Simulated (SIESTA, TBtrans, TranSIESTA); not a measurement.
# Transport through 5 Os atoms in a W chain

Aim: the current through 5 Os atoms in a W chain as the bias grows, with the potential solved under bias. The current runs along the third cell vector; the first and last atoms are layers of the leads.

Calculated with SIESTA 5.4.2, TranSIESTA 5.4.2 and TBtrans 5.4.2; PBEsol, numerical atomic orbitals (DZP), PseudoDojo norm-conserving files converted to PSML; Green functions with half-infinite leads, in the first sound run; inputs show where later runs differ.

## 1. The structure

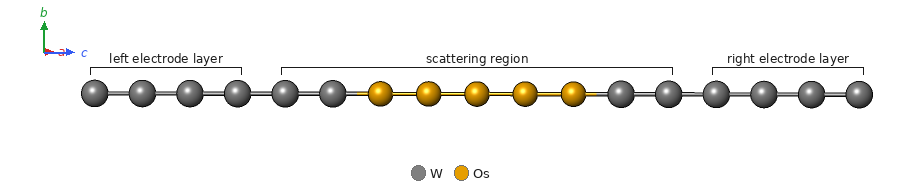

The starting structure, seen from the side, with the c axis across the page (tungsten grey, osmium orange).

The cell holds 17 atoms: 12 W and 5 Os. Its edges and angles: a = 9.000 Å, b = 9.000 Å, c = 38.371 Å, α = 90.0°, β = 90.0°, γ = 90.0°. Regions: left electrode layer, 4 atoms (4 W); scattering region, 9 atoms (4 W and 5 Os); right electrode layer, 4 atoms (4 W). Vacuum lies along a and b. The structure's axis is c.

Coordinates:

```xyz
17
Lattice="9.0000 0.0000 0.0000 0.0000 9.0000 0.0000 0.0000 0.0000 38.3712" Properties=species:S:1:pos:R:3
W     4.5000    4.5000    1.1250
W     4.5000    4.5000    3.3750
W     4.5000    4.5000    5.6250
W     4.5000    4.5000    7.8750
W     4.5000    4.5000   10.1250
W     4.5000    4.5000   12.3750
Os    4.5000    4.5000   14.6256
Os    4.5000    4.5000   16.9056
Os    4.5000    4.5000   19.1856
Os    4.5000    4.5000   21.4656
Os    4.5000    4.5000   23.7456
W     4.5000    4.5000   25.9962
W     4.5000    4.5000   28.2462
W     4.5000    4.5000   30.4962
W     4.5000    4.5000   32.7462
W     4.5000    4.5000   34.9962
W     4.5000    4.5000   37.2462
```

## 2. One principal layer of the lead

First the electrode alone: a periodic run of one principal layer, saved for the self-energies. Its Fermi level is the reference for all that follows.

File ELEC.fdf:

```
SystemLabel ELEC
NumberOfAtoms 4
NumberOfSpecies 2
%block ChemicalSpeciesLabel
  1 74 W
  2 76 Os
%endblock ChemicalSpeciesLabel
LatticeConstant 1.0 Ang
%block LatticeVectors
  9.000000 0.000000 0.000000
  0.000000 9.000000 0.000000
  0.000000 0.000000 9.000000
%endblock LatticeVectors
AtomicCoordinatesFormat Ang
%block AtomicCoordinatesAndAtomicSpecies
  4.500000 4.500000 1.125000 1
  4.500000 4.500000 3.375000 1
  4.500000 4.500000 5.625000 1
  4.500000 4.500000 7.875000 1
%endblock AtomicCoordinatesAndAtomicSpecies
XC.Functional GGA
XC.Authors PBEsol
PAO.BasisSize DZP
PAO.EnergyShift 0.01 Ry
PAO.SplitNorm 0.15
Mesh.Cutoff 300 Ry
ElectronicTemperature 300 K
Spin non-polarized
MaxSCFIterations 200
SCF.MustConverge true
SCF.DM.Tolerance 0.0001
SCF.H.Tolerance 0.001 eV
SCF.Mixer.Method Pulay
SCF.Mixer.Weight 0.1
SCF.Mixer.History 10
WriteMullikenPop 1
%block kgrid.MonkhorstPack
  1 0 0 0.0
  0 1 0 0.0
  0 0 34 0.0
%endblock kgrid.MonkhorstPack
Diag.ParallelOverK true
TS.HS.Save true
TS.DE.Save true
```

Command:

```
$ OMP_NUM_THREADS=1 mpirun -n 4 siesta ELEC.fdf > main.lead.out
```

The program printed:

```text
[set-up: chosen lines alone; mixer, timer, moment and ruler lines and repeats of a warning are left out throughout]
                           *  WELCOME TO SIESTA  *
reinit: Reading from file ELEC.fdf
reinit: System Label: ELEC
Semicore shell(s) with  8 electrons included in the valence for W
Semicore shell(s) with  8 electrons included in the valence for Os
%block PAO.Basis                 # Define Basis set
# WARNING: This information might be incomplete!
W                     5                    # Species label, number of l-shells
 n=5   0   1                         # n, l, Nzeta
   2.777
   1.000
 n=6   0   2                         # n, l, Nzeta
   6.655      4.917
   1.000      1.000
 n=5   1   1                         # n, l, Nzeta
   3.293
   1.000
 n=6   1   1                         # n, l, Nzeta
   6.655
   1.000
 n=5   2   2                         # n, l, Nzeta
   5.635      3.909
   1.000      1.000
Os                    5                    # Species label, number of l-shells
 n=5   0   1                         # n, l, Nzeta
   2.625
   1.000
 n=6   0   2                         # n, l, Nzeta
   6.406      4.701
   1.000      1.000
 n=5   1   1                         # n, l, Nzeta
   3.094
   1.000
 n=6   1   1                         # n, l, Nzeta
   6.406
   1.000
 n=5   2   2                         # n, l, Nzeta
   5.047      3.452
   1.000      1.000
%endblock PAO.Basis
siesta: System type = chain
initatomlists: Number of atoms, orbitals, and projectors:      4    76   128
redata: Spin configuration                          = none
redata: Mesh Cutoff                                 =   300.0000 Ry
redata: Max. number of SCF Iter                     =      200
Total number of electrons:    56.000000
siesta: k-grid: Number of k-points = 18
Attempting to read DM from file... Failed...
InitMesh: MESH = 96 x 96 x 96 = 884736
InitMesh: Mesh cutoff (required, used) =   300.000   314.456 Ry
[...]
iscf     Eharris(eV)        E_KS(eV)     FreeEng(eV)     dDmax    Ef(eV) dHmax(eV)
   scf:    1    -8206.133856    -8220.873617    -8220.890991  0.815929 -2.321804  6.080395
   scf:    2    -8222.224951    -8221.572576    -8221.589992  0.078589 -2.599376  4.798393
   scf:    3    -8223.395811    -8222.708927    -8222.726171  0.238966 -3.563040  0.583637
   scf:    4    -8222.739139    -8222.735980    -8222.751613  0.043870 -3.776448  0.534628
   scf:    5    -8222.739364    -8222.748058    -8222.765888  0.045660 -3.587787  0.235045
   scf:    6    -8222.748608    -8222.748346    -8222.766201  0.002379 -3.597371  0.211059
   scf:    7    -8222.753172    -8222.752602    -8222.770215  0.013264 -3.636309  0.060444
   scf:    8    -8222.752499    -8222.752554    -8222.770082  0.000553 -3.638769  0.072523
   scf:    9    -8222.752484    -8222.752647    -8222.770536  0.003311 -3.627350  0.000904
mix: Pulay -- inversion failed, > SVD [rank/size] 5 / 8
   scf:   10    -8222.752642    -8222.752644    -8222.770536  0.000023 -3.627223  0.001408
   scf:   11    -8222.752650    -8222.752647    -8222.770536  0.000037 -3.627338  0.000617
SCF Convergence by DM+H criterion
max |DM_out - DM_in|         :     0.0000370819
max |H_out - H_in|      (eV) :     0.0006172739
SCF cycle converged after 11 iterations
[...]
siesta: E_KS(eV) =            -8222.7526
[...]
Max    0.000001    constrained
[...]
siesta: Final energy (eV):
siesta:  Band Struct. =   -1748.239713
siesta:       Kinetic =    2246.602315
siesta:       Hartree =    5842.546321
siesta:         Edftu =       0.000000
siesta:       Eso     =       0.000000
siesta:    Ext. field =       0.000000
siesta:         Exch. =   -1657.317233
siesta:         Corr. =    -125.002783
siesta:     Bulk bias =       0.000000
siesta:   Exch.-corr. =   -1782.320015
siesta:  Ion-electron =  -14452.261610
siesta:       Ion-ion =     -77.319657
siesta:       Ekinion =       0.000000
siesta: D3 dispersion =       0.000000
siesta:         Total =   -8222.752647
siesta:         Fermi =      -3.627338
[...]
WARNING: BASIS_ENTHALPY and BASIS_HARRIS_ENTHALPY files are deprecated. They will be removed in future releases.
[...]
Mulliken Atomic Populations:
Atom #   charge [q] valence [e]  Species
     1    -0.000000   14.000000  W
     2    -0.000000   14.000000  W
     3     0.000000   14.000000  W
     4     0.000000   14.000000  W
--------------------
 Total     0.000000
[...]
Job completed
Job completed
```

Run time: 5.3 s. Hardware: 4 MPI ranks of Arm Neoverse V1, shared host; peak memory 0.77 GiB.

Numbers from this step:

```
free energy                                    : -8222.7705 eV
Fermi energy                                   : -3.627 eV
orbitals                                       : 76
largest coupling past the next principal layer : 0 eV
```

SIESTA lists orbital radii in bohr. The longest on the lead's atoms, 6.66 bohr, is 3.52 Å, so two such orbitals overlap up to 7.04 Å; the nearest atoms of layers two apart are 11.25 Å apart. The projectors of the pseudopotentials let the Hamiltonian reach a little farther than the overlap.

The open system couples each principal layer to its neighbours alone. The stored Hamiltonian has no element past the next layer.

(Part 1 of 5 ends here.)

[Logs are printed without paths, hosts, clocks, repeated set-up lines and the standing remarks that a program may print on its own settings, such as how far it seeks lower states.]

[Hosts, paths, dates, database ids (printed as entryN), source tags and the programs' standing remarks are cut or masked in the printed files.]

[The hand estimate by Mott's formula is printed only where it lies within 25 % of the full integral.]
